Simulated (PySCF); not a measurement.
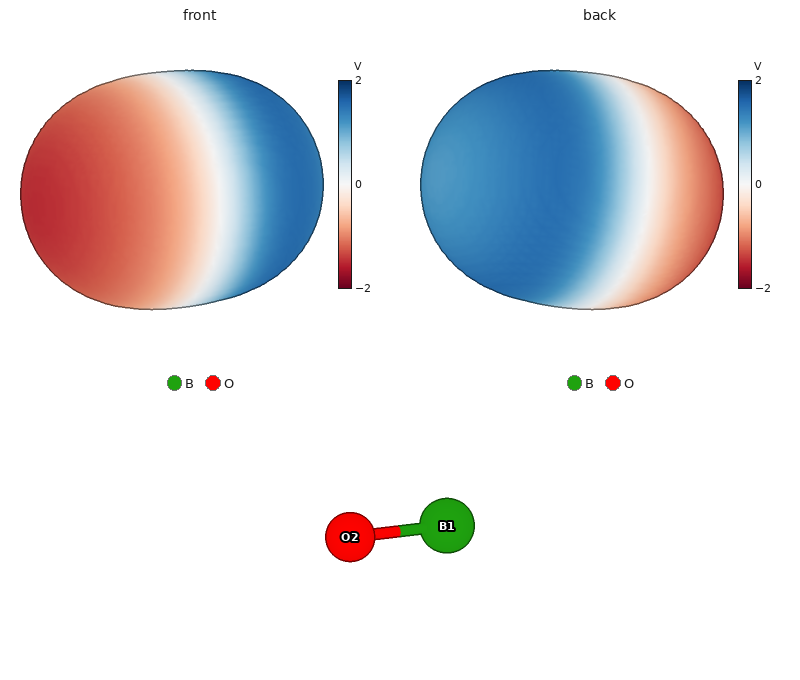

Figure. BO (doublet). The molecular electrostatic potential painted on the density surface at 0.002 e/bohr³, seen from the front and from behind; the colour scale runs from red (negative) to blue (positive). The bare structure is drawn below in the same view.

Theory: PBE0/def2-TZVPPD, non-relativistic Hamiltonian with scalar-relativistic core potentials where named, at a bond length of 1.203 Å in PySCF.

Question: Where is the surface potential most negative and most positive?

Answer: The most negative region (about −1.5 V, or −35 kcal/mol for a unit charge) lies over O2, the most positive (about +1.5 V, or +35 kcal/mol for a unit charge) over B1. O2 is a likely acceptor of a hydrogen bond.
